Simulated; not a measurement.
Run report: TiH₂OF₄, molecular dynamics (part 1 of 3)

The run: molecular dynamics of TiH₂OF₄. Method and program: RKS revPBE-D4/def2-SVP.

It belongs to a series of runs on one base structure; here: dynamics from the highest image of the converged band.

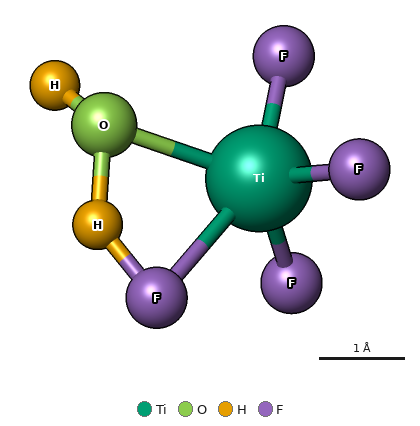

Fig. 1: The input geometry (ball-and-stick view, seen at a tilt). Sticks mark near contacts. Bond lengths as drawn: F–H 1.12 Å, F–Ti 1.75 to 2.13 Å, H–O 0.97 to 1.25 Å and O–Ti 1.97 Å.

## Summary

| quantity | value |
| --- | --- |
| outcome | finished |
| mean temperature over the second half | 539 K |
| trajectory | 200 steps, 100 fs |
| ensemble | nve |
| temperature in the input | 100.0 K |
| time step | 0.5 fs |
| potential energy (last step) | −36050.7810 eV |
| mean-field energy (last step) | −36050.3860 eV |
| largest force (length of the vector) (last step) | 1.960 eV/Å |
| hardware | 4 threads of Arm Neoverse V2, 24 GiB of memory available, shared host |
| wall time | 4 min (CPU time 15 min) |
| peak memory | 0.18 GiB |

## Remarks

So short a trajectory is not equilibrated.

## Input file
```yaml
crystal:
  periodic: [false, false, false]
  atoms:
    - { symbol: Ti, position_ang: [0.106818, -0.208499, 0.009421] }
    - { symbol: O, position_ang: [0.05573, -0.104328, 1.980694] }
    - { symbol: H, position_ang: [-0.731612, 0.128319, 2.504424] }
    - { symbol: F, position_ang: [1.572614, 0.329004, -0.77409] }
    - { symbol: F, position_ang: [-0.960312, 1.18132, -0.103481] }
    - { symbol: F, position_ang: [-0.793482, -1.361821, -0.949542] }
    - { symbol: F, position_ang: [1.0655, -1.823339, 1.007195] }
    - { symbol: H, position_ang: [0.617543, -1.216856, 1.841479] }
basis:
  gaussian: { orbitals: def2-SVP }
hamiltonian:
  xc: revpbe
  dispersion: d4
md:
  timestep: 0.5
  n_steps: 200
  ensemble: nve
  temperature: 100.0
  initial_velocities: maxwell_boltzmann
  seed: 4545
```

Launch command:
```bash
dft run input.yaml --threads 4 --pin off --max-ram 5120MiB --backend cpu --events-out ev --progress --plain --runs-dir out
```

## Output
```
Engine: dft, aarch64-unknown-linux-gnu
Functional definition: revPBE
  parameter kappa = 1.245
  parameter beta = 0.06672455060314922
  exchange = pbe_x(kappa = kappa, mu = beta*pi^2/3)
  correlation = pbe_c(beta = beta)
1231 factors; their error is unknown
mean field evaluation 1: about -36038.4952 eV, gradient 8.4e1 eV
mean field evaluation 2: about -35611.6117 eV, gradient 4.6e2 eV
mean field evaluation 4: about -36046.0193 eV, gradient 4.8e1 eV
mean field evaluation 8: about -36050.1148 eV, gradient 5.7e-1 eV
mean field evaluation 16: about -36050.0694 eV, gradient 1.3e-3 eV
mean field -36050.06944265 eV, -1324.8156164025 hartree, gradient 5.8e-5 eV, S^2 0.000000; 0 other end points of the search recorded, 0 dependent functions left out
the calculation of the forces begins
reference -36050.06957142 eV, -1324.8156211350 hartree; 34, 34 occupied and 77, 77 virtual orbitals, 1231 factors
md step     0: t =     0.00 fs  T =   100.0 K  F+E_penalty+E_count = -36050.50449566 eV  E_kin = 0.077556 eV  conserved = -36050.42693966 eV  (30 SCF iters)
these checks for a lower state are left out or cut short: starts, cluster_reference, orbital_swaps, neighbouring_geometries, increment
1231 factors; their error is unknown
mean field -36050.06892247 eV, -1324.8155972864 hartree, gradient 2.4e-5 eV, S^2 0.000000; 0 other end points of the search recorded, 0 dependent functions left out
the calculation of the forces begins
reference -36050.06905127 eV, -1324.8156020198 hartree; 34, 34 occupied and 77, 77 virtual orbitals, 1231 factors
md step     1: t =     0.50 fs  T =    99.2 K  F+E_penalty+E_count = -36050.50389837 eV  E_kin = 0.076964 eV  conserved = -36050.42693477 eV  (33 SCF iters, 3 dispersion substeps)
[... from here on the SCF iterations and repeated set-up lines of each step are left out, up to the last step ...]
md step     2: t =     1.00 fs  T =    97.0 K  F+E_penalty+E_count = -36050.50217415 eV  E_kin = 0.075253 eV  conserved = -36050.42692089 eV  (33 SCF iters, 3 dispersion substeps)
md step     3: t =     1.50 fs  T =    93.7 K  F+E_penalty+E_count = -36050.49953840 eV  E_kin = 0.072637 eV  conserved = -36050.42690119 eV  (33 SCF iters, 3 dispersion substeps)
md step     4: t =     2.00 fs  T =    89.5 K  F+E_penalty+E_count = -36050.49630240 eV  E_kin = 0.069423 eV  conserved = -36050.42687971 eV  (33 SCF iters, 3 dispersion substeps)
md step     5: t =     2.50 fs  T =    85.0 K  F+E_penalty+E_count = -36050.49281136 eV  E_kin = 0.065951 eV  conserved = -36050.42686002 eV  (33 SCF iters, 3 dispersion substeps)
md step     6: t =     3.00 fs  T =    80.6 K  F+E_penalty+E_count = -36050.48938839 eV  E_kin = 0.062544 eV  conserved = -36050.42684438 eV  (33 SCF iters, 3 dispersion substeps)
md step     7: t =     3.50 fs  T =    76.7 K  F+E_penalty+E_count = -36050.48629797 eV  E_kin = 0.059465 eV  conserved = -36050.42683338 eV  (34 SCF iters, 3 dispersion substeps)
md step     8: t =     4.00 fs  T =    73.4 K  F+E_penalty+E_count = -36050.48373335 eV  E_kin = 0.056907 eV  conserved = -36050.42682645 eV  (33 SCF iters, 3 dispersion substeps)
md step     9: t =     4.50 fs  T =    70.9 K  F+E_penalty+E_count = -36050.48182207 eV  E_kin = 0.055000 eV  conserved = -36050.42682256 eV  (27 SCF iters, 3 dispersion substeps)
md step    10: t =     5.00 fs  T =    69.4 K  F+E_penalty+E_count = -36050.48063730 eV  E_kin = 0.053816 eV  conserved = -36050.42682139 eV  (28 SCF iters, 3 dispersion substeps)
md step    11: t =     5.50 fs  T =    68.8 K  F+E_penalty+E_count = -36050.48020078 eV  E_kin = 0.053377 eV  conserved = -36050.42682362 eV  (28 SCF iters, 3 dispersion substeps)
md step    12: t =     6.00 fs  T =    69.2 K  F+E_penalty+E_count = -36050.48047147 eV  E_kin = 0.053641 eV  conserved = -36050.42683069 eV  (33 SCF iters, 3 dispersion substeps)
md step    13: t =     6.50 fs  T =    70.2 K  F+E_penalty+E_count = -36050.48132479 eV  E_kin = 0.054481 eV  conserved = -36050.42684374 eV  (34 SCF iters, 3 dispersion substeps)
md step    14: t =     7.00 fs  T =    71.8 K  F+E_penalty+E_count = -36050.48253866 eV  E_kin = 0.055676 eV  conserved = -36050.42686233 eV  (33 SCF iters, 3 dispersion substeps)
md step    15: t =     7.50 fs  T =    73.4 K  F+E_penalty+E_count = -36050.48380440 eV  E_kin = 0.056921 eV  conserved = -36050.42688385 eV  (33 SCF iters, 3 dispersion substeps)
md step    16: t =     8.00 fs  T =    74.6 K  F+E_penalty+E_count = -36050.48477075 eV  E_kin = 0.057867 eV  conserved = -36050.42690400 eV  (33 SCF iters, 3 dispersion substeps)
md step    17: t =     8.50 fs  T =    75.0 K  F+E_penalty+E_count = -36050.48511275 eV  E_kin = 0.058194 eV  conserved = -36050.42691826 eV  (32 SCF iters, 3 dispersion substeps)
md step    18: t =     9.00 fs  T =    74.4 K  F+E_penalty+E_count = -36050.48460284 eV  E_kin = 0.057679 eV  conserved = -36050.42692350 eV  (32 SCF iters, 3 dispersion substeps)
md step    19: t =     9.50 fs  T =    72.5 K  F+E_penalty+E_count = -36050.48315927 eV  E_kin = 0.056240 eV  conserved = -36050.42691903 eV  (33 SCF iters, 3 dispersion substeps)
md step    20: t =    10.00 fs  T =    69.6 K  F+E_penalty+E_count = -36050.48085604 eV  E_kin = 0.053949 eV  conserved = -36050.42690661 eV  (33 SCF iters, 3 dispersion substeps)
md step    21: t =    10.50 fs  T =    65.8 K  F+E_penalty+E_count = -36050.47789436 eV  E_kin = 0.051005 eV  conserved = -36050.42688958 eV  (32 SCF iters, 3 dispersion substeps)
md step    22: t =    11.00 fs  T =    61.5 K  F+E_penalty+E_count = -36050.47454928 eV  E_kin = 0.047678 eV  conserved = -36050.42687160 eV  (32 SCF iters, 3 dispersion substeps)
md step    23: t =    11.50 fs  T =    57.1 K  F+E_penalty+E_count = -36050.47111214 eV  E_kin = 0.044256 eV  conserved = -36050.42685624 eV  (33 SCF iters, 3 dispersion substeps)
md step    24: t =    12.00 fs  T =    52.9 K  F+E_penalty+E_count = -36050.46784267 eV  E_kin = 0.040999 eV  conserved = -36050.42684334 eV  (33 SCF iters, 3 dispersion substeps)
md step    25: t =    12.50 fs  T =    49.1 K  F+E_penalty+E_count = -36050.46495193 eV  E_kin = 0.038118 eV  conserved = -36050.42683352 eV  (27 SCF iters, 3 dispersion substeps)
md step    26: t =    13.00 fs  T =    46.1 K  F+E_penalty+E_count = -36050.46260055 eV  E_kin = 0.035775 eV  conserved = -36050.42682587 eV  (27 SCF iters, 3 dispersion substeps)
md step    27: t =    13.50 fs  T =    44.0 K  F+E_penalty+E_count = -36050.46091339 eV  E_kin = 0.034094 eV  conserved = -36050.42681963 eV  (25 SCF iters, 3 dispersion substeps)
md step    28: t =    14.00 fs  T =    42.8 K  F+E_penalty+E_count = -36050.45999079 eV  E_kin = 0.033176 eV  conserved = -36050.42681508 eV  (26 SCF iters, 3 dispersion substeps)
md step    29: t =    14.50 fs  T =    42.7 K  F+E_penalty+E_count = -36050.45990356 eV  E_kin = 0.033090 eV  conserved = -36050.42681367 eV  (26 SCF iters, 3 dispersion substeps)
md step    30: t =    15.00 fs  T =    43.6 K  F+E_penalty+E_count = -36050.46066901 eV  E_kin = 0.033851 eV  conserved = -36050.42681787 eV  (27 SCF iters, 3 dispersion substeps)
md step    31: t =    15.50 fs  T =    45.6 K  F+E_penalty+E_count = -36050.46221567 eV  E_kin = 0.035386 eV  conserved = -36050.42682922 eV  (27 SCF iters, 3 dispersion substeps)
md step    32: t =    16.00 fs  T =    48.4 K  F+E_penalty+E_count = -36050.46435894 eV  E_kin = 0.037511 eV  conserved = -36050.42684751 eV  (27 SCF iters, 3 dispersion substeps)
md step    33: t =    16.50 fs  T =    51.5 K  F+E_penalty+E_count = -36050.46680502 eV  E_kin = 0.039935 eV  conserved = -36050.42687009 eV  (33 SCF iters, 3 dispersion substeps)
md step    34: t =    17.00 fs  T =    54.5 K  F+E_penalty+E_count = -36050.46919194 eV  E_kin = 0.042299 eV  conserved = -36050.42689276 eV  (34 SCF iters, 3 dispersion substeps)
md step    35: t =    17.50 fs  T =    57.1 K  F+E_penalty+E_count = -36050.47115600 eV  E_kin = 0.044246 eV  conserved = -36050.42691018 eV  (34 SCF iters, 3 dispersion substeps)
md step    36: t =    18.00 fs  T =    58.6 K  F+E_penalty+E_count = -36050.47240627 eV  E_kin = 0.045486 eV  conserved = -36050.42692040 eV  (34 SCF iters, 3 dispersion substeps)
md step    37: t =    18.50 fs  T =    59.1 K  F+E_penalty+E_count = -36050.47277184 eV  E_kin = 0.045850 eV  conserved = -36050.42692169 eV  (34 SCF iters, 3 dispersion substeps)
md step    38: t =    19.00 fs  T =    58.4 K  F+E_penalty+E_count = -36050.47222191 eV  E_kin = 0.045306 eV  conserved = -36050.42691550 eV  (34 SCF iters, 3 dispersion substeps)
md step    39: t =    19.50 fs  T =    56.7 K  F+E_penalty+E_count = -36050.47084769 eV  E_kin = 0.043943 eV  conserved = -36050.42690424 eV  (32 SCF iters, 3 dispersion substeps)
md step    40: t =    20.00 fs  T =    54.1 K  F+E_penalty+E_count = -36050.46882514 eV  E_kin = 0.041934 eV  conserved = -36050.42689066 eV  (34 SCF iters, 3 dispersion substeps)
md step    41: t =    20.50 fs  T =    50.9 K  F+E_penalty+E_count = -36050.46637287 eV  E_kin = 0.039496 eV  conserved = -36050.42687682 eV  (34 SCF iters, 3 dispersion substeps)
md step    42: t =    21.00 fs  T =    47.5 K  F+E_penalty+E_count = -36050.46372051 eV  E_kin = 0.036857 eV  conserved = -36050.42686357 eV  (33 SCF iters, 3 dispersion substeps)
md step    43: t =    21.50 fs  T =    44.2 K  F+E_penalty+E_count = -36050.46109412 eV  E_kin = 0.034243 eV  conserved = -36050.42685084 eV  (33 SCF iters, 3 dispersion substeps)
md step    44: t =    22.00 fs  T =    41.1 K  F+E_penalty+E_count = -36050.45871495 eV  E_kin = 0.031877 eV  conserved = -36050.42683823 eV  (26 SCF iters, 3 dispersion substeps)
md step    45: t =    22.50 fs  T =    38.7 K  F+E_penalty+E_count = -36050.45680156 eV  E_kin = 0.029976 eV  conserved = -36050.42682600 eV  (26 SCF iters, 3 dispersion substeps)
md step    46: t =    23.00 fs  T =    37.1 K  F+E_penalty+E_count = -36050.45556149 eV  E_kin = 0.028746 eV  conserved = -36050.42681563 eV  (27 SCF iters, 3 dispersion substeps)
md step    47: t =    23.50 fs  T =    36.6 K  F+E_penalty+E_count = -36050.45516424 eV  E_kin = 0.028354 eV  conserved = -36050.42680979 eV  (27 SCF iters, 3 dispersion substeps)
md step    48: t =    24.00 fs  T =    37.2 K  F+E_penalty+E_count = -36050.45569809 eV  E_kin = 0.028887 eV  conserved = -36050.42681133 eV  (26 SCF iters, 3 dispersion substeps)
md step    49: t =    24.50 fs  T =    39.1 K  F+E_penalty+E_count = -36050.45712624 eV  E_kin = 0.030304 eV  conserved = -36050.42682185 eV  (27 SCF iters, 3 dispersion substeps)
md step    50: t =    25.00 fs  T =    41.8 K  F+E_penalty+E_count = -36050.45926472 eV  E_kin = 0.032424 eV  conserved = -36050.42684054 eV  (27 SCF iters, 3 dispersion substeps)
md step    51: t =    25.50 fs  T =    45.0 K  F+E_penalty+E_count = -36050.46179903 eV  E_kin = 0.034935 eV  conserved = -36050.42686402 eV  (33 SCF iters, 3 dispersion substeps)
md step    52: t =    26.00 fs  T =    48.3 K  F+E_penalty+E_count = -36050.46434074 eV  E_kin = 0.037453 eV  conserved = -36050.42688741 eV  (33 SCF iters, 3 dispersion substeps)
md step    53: t =    26.50 fs  T =    51.1 K  F+E_penalty+E_count = -36050.46650695 eV  E_kin = 0.039601 eV  conserved = -36050.42690600 eV  (33 SCF iters, 3 dispersion substeps)
md step    54: t =    27.00 fs  T =    53.0 K  F+E_penalty+E_count = -36050.46799559 eV  E_kin = 0.041079 eV  conserved = -36050.42691675 eV  (32 SCF iters, 3 dispersion substeps)
md step    55: t =    27.50 fs  T =    53.8 K  F+E_penalty+E_count = -36050.46863314 eV  E_kin = 0.041714 eV  conserved = -36050.42691909 eV  (33 SCF iters, 3 dispersion substeps)
md step    56: t =    28.00 fs  T =    53.5 K  F+E_penalty+E_count = -36050.46838419 eV  E_kin = 0.041470 eV  conserved = -36050.42691434 eV  (33 SCF iters, 3 dispersion substeps)
md step    57: t =    28.50 fs  T =    52.1 K  F+E_penalty+E_count = -36050.46732891 eV  E_kin = 0.040424 eV  conserved = -36050.42690492 eV  (31 SCF iters, 3 dispersion substeps)
md step    58: t =    29.00 fs  T =    49.9 K  F+E_penalty+E_count = -36050.46562478 eV  E_kin = 0.038731 eV  conserved = -36050.42689401 eV  (32 SCF iters, 3 dispersion substeps)
md step    59: t =    29.50 fs  T =    47.2 K  F+E_penalty+E_count = -36050.46346571 eV  E_kin = 0.036584 eV  conserved = -36050.42688190 eV  (33 SCF iters, 3 dispersion substeps)
md step    60: t =    30.00 fs  T =    44.1 K  F+E_penalty+E_count = -36050.46106131 eV  E_kin = 0.034193 eV  conserved = -36050.42686860 eV  (31 SCF iters, 3 dispersion substeps)
md step    61: t =    30.50 fs  T =    41.0 K  F+E_penalty+E_count = -36050.45863096 eV  E_kin = 0.031777 eV  conserved = -36050.42685430 eV  (33 SCF iters, 3 dispersion substeps)
md step    62: t =    31.00 fs  T =    38.1 K  F+E_penalty+E_count = -36050.45640791 eV  E_kin = 0.029569 eV  conserved = -36050.42683864 eV  (33 SCF iters, 3 dispersion substeps)
md step    63: t =    31.50 fs  T =    35.9 K  F+E_penalty+E_count = -36050.45464450 eV  E_kin = 0.027822 eV  conserved = -36050.42682232 eV  (34 SCF iters, 3 dispersion substeps)
md step    64: t =    32.00 fs  T =    34.5 K  F+E_penalty+E_count = -36050.45360136 eV  E_kin = 0.026794 eV  conserved = -36050.42680733 eV  (34 SCF iters, 3 dispersion substeps)
md step    65: t =    32.50 fs  T =    34.4 K  F+E_penalty+E_count = -36050.45351490 eV  E_kin = 0.026718 eV  conserved = -36050.42679731 eV  (33 SCF iters, 3 dispersion substeps)
md step    66: t =    33.00 fs  T =    35.8 K  F+E_penalty+E_count = -36050.45454499 eV  E_kin = 0.027750 eV  conserved = -36050.42679522 eV  (33 SCF iters, 3 dispersion substeps)
md step    67: t =    33.50 fs  T =    38.6 K  F+E_penalty+E_count = -36050.45672412 eV  E_kin = 0.029921 eV  conserved = -36050.42680318 eV  (33 SCF iters, 3 dispersion substeps)
md step    68: t =    34.00 fs  T =    42.7 K  F+E_penalty+E_count = -36050.45992635 eV  E_kin = 0.033105 eV  conserved = -36050.42682110 eV  (33 SCF iters, 3 dispersion substeps)
md step    69: t =    34.50 fs  T =    47.7 K  F+E_penalty+E_count = -36050.46387345 eV  E_kin = 0.037027 eV  conserved = -36050.42684602 eV  (33 SCF iters, 3 dispersion substeps)
md step    70: t =    35.00 fs  T =    53.3 K  F+E_penalty+E_count = -36050.46818074 eV  E_kin = 0.041307 eV  conserved = -36050.42687358 eV  (34 SCF iters, 3 dispersion substeps)
md step    71: t =    35.50 fs  T =    58.7 K  F+E_penalty+E_count = -36050.47242598 eV  E_kin = 0.045527 eV  conserved = -36050.42689946 eV  (34 SCF iters, 3 dispersion substeps)
md step    72: t =    36.00 fs  T =    63.6 K  F+E_penalty+E_count = -36050.47621910 eV  E_kin = 0.049299 eV  conserved = -36050.42692047 eV  (33 SCF iters, 3 dispersion substeps)
md step    73: t =    36.50 fs  T =    67.5 K  F+E_penalty+E_count = -36050.47925373 eV  E_kin = 0.052319 eV  conserved = -36050.42693453 eV  (34 SCF iters, 3 dispersion substeps)
md step    74: t =    37.00 fs  T =    70.1 K  F+E_penalty+E_count = -36050.48133620 eV  E_kin = 0.054394 eV  conserved = -36050.42694213 eV  (33 SCF iters, 3 dispersion substeps)
md step    75: t =    37.50 fs  T =    71.5 K  F+E_penalty+E_count = -36050.48239062 eV  E_kin = 0.055448 eV  conserved = -36050.42694274 eV  (33 SCF iters, 3 dispersion substeps)
md step    76: t =    38.00 fs  T =    71.6 K  F+E_penalty+E_count = -36050.48246138 eV  E_kin = 0.055525 eV  conserved = -36050.42693600 eV  (33 SCF iters, 3 dispersion substeps)
md step    77: t =    38.50 fs  T =    70.7 K  F+E_penalty+E_count = -36050.48171673 eV  E_kin = 0.054796 eV  conserved = -36050.42692098 eV  (33 SCF iters, 3 dispersion substeps)
md step    78: t =    39.00 fs  T =    69.1 K  F+E_penalty+E_count = -36050.48045871 eV  E_kin = 0.053562 eV  conserved = -36050.42689686 eV  (32 SCF iters, 3 dispersion substeps)
md step    79: t =    39.50 fs  T =    67.4 K  F+E_penalty+E_count = -36050.47913025 eV  E_kin = 0.052266 eV  conserved = -36050.42686404 eV  (31 SCF iters, 3 dispersion substeps)
md step    80: t =    40.00 fs  T =    66.4 K  F+E_penalty+E_count = -36050.47830155 eV  E_kin = 0.051476 eV  conserved = -36050.42682547 eV  (33 SCF iters, 3 dispersion substeps)
md step    81: t =    40.50 fs  T =    66.8 K  F+E_penalty+E_count = -36050.47861669 eV  E_kin = 0.051829 eV  conserved = -36050.42678720 eV  (33 SCF iters, 3 dispersion substeps)
md step    82: t =    41.00 fs  T =    69.5 K  F+E_penalty+E_count = -36050.48069182 eV  E_kin = 0.053933 eV  conserved = -36050.42675867 eV  (32 SCF iters, 3 dispersion substeps)
md step    83: t =    41.50 fs  T =    75.1 K  F+E_penalty+E_count = -36050.48497341 eV  E_kin = 0.058225 eV  conserved = -36050.42674866 eV  (33 SCF iters, 3 dispersion substeps)
md step    84: t =    42.00 fs  T =    83.6 K  F+E_penalty+E_count = -36050.49159929 eV  E_kin = 0.064835 eV  conserved = -36050.42676419 eV  (33 SCF iters, 3 dispersion substeps)
md step    85: t =    42.50 fs  T =    94.8 K  F+E_penalty+E_count = -36050.50030591 eV  E_kin = 0.073501 eV  conserved = -36050.42680482 eV  (32 SCF iters, 3 dispersion substeps)
md step    86: t =    43.00 fs  T =   107.8 K  F+E_penalty+E_count = -36050.51043726 eV  E_kin = 0.083574 eV  conserved = -36050.42686330 eV  (32 SCF iters, 3 dispersion substeps)
md step    87: t =    43.50 fs  T =   121.4 K  F+E_penalty+E_count = -36050.52106379 eV  E_kin = 0.094137 eV  conserved = -36050.42692658 eV  (32 SCF iters, 3 dispersion substeps)
md step    88: t =    44.00 fs  T =   134.4 K  F+E_penalty+E_count = -36050.53118805 eV  E_kin = 0.104208 eV  conserved = -36050.42697980 eV  (32 SCF iters, 3 dispersion substeps)
md step    89: t =    44.50 fs  T =   145.7 K  F+E_penalty+E_count = -36050.53997605 eV  E_kin = 0.112965 eV  conserved = -36050.42701086 eV  (33 SCF iters, 3 dispersion substeps)
md step    90: t =    45.00 fs  T =   154.6 K  F+E_penalty+E_count = -36050.54694619 eV  E_kin = 0.119933 eV  conserved = -36050.42701335 eV  (32 SCF iters, 3 dispersion substeps)
md step    91: t =    45.50 fs  T =   161.3 K  F+E_penalty+E_count = -36050.55206749 eV  E_kin = 0.125080 eV  conserved = -36050.42698786 eV  (33 SCF iters, 3 dispersion substeps)
md step    92: t =    46.00 fs  T =   166.1 K  F+E_penalty+E_count = -36050.55575043 eV  E_kin = 0.128810 eV  conserved = -36050.42694072 eV  (33 SCF iters, 3 dispersion substeps)
md step    93: t =    46.50 fs  T =   170.0 K  F+E_penalty+E_count = -36050.55874701 eV  E_kin = 0.131865 eV  conserved = -36050.42688192 eV  (33 SCF iters, 3 dispersion substeps)
md step    94: t =    47.00 fs  T =   174.3 K  F+E_penalty+E_count = -36050.56199383 eV  E_kin = 0.135171 eV  conserved = -36050.42682251 eV  (33 SCF iters, 3 dispersion substeps)
md step    95: t =    47.50 fs  T =   180.1 K  F+E_penalty+E_count = -36050.56643594 eV  E_kin = 0.139663 eV  conserved = -36050.42677290 eV  (34 SCF iters, 3 dispersion substeps)
md step    96: t =    48.00 fs  T =   188.4 K  F+E_penalty+E_count = -36050.57286046 eV  E_kin = 0.146118 eV  conserved = -36050.42674213 eV  (33 SCF iters, 3 dispersion substeps)
md step    97: t =    48.50 fs  T =   199.9 K  F+E_penalty+E_count = -36050.58175498 eV  E_kin = 0.155017 eV  conserved = -36050.42673763 eV  (34 SCF iters, 3 dispersion substeps)
md step    98: t =    49.00 fs  T =   214.6 K  F+E_penalty+E_count = -36050.59319551 eV  E_kin = 0.166430 eV  conserved = -36050.42676502 eV  (32 SCF iters, 3 dispersion substeps)
md step    99: t =    49.50 fs  T =   232.0 K  F+E_penalty+E_count = -36050.60676709 eV  E_kin = 0.179940 eV  conserved = -36050.42682757 eV  (34 SCF iters, 3 dispersion substeps)
```
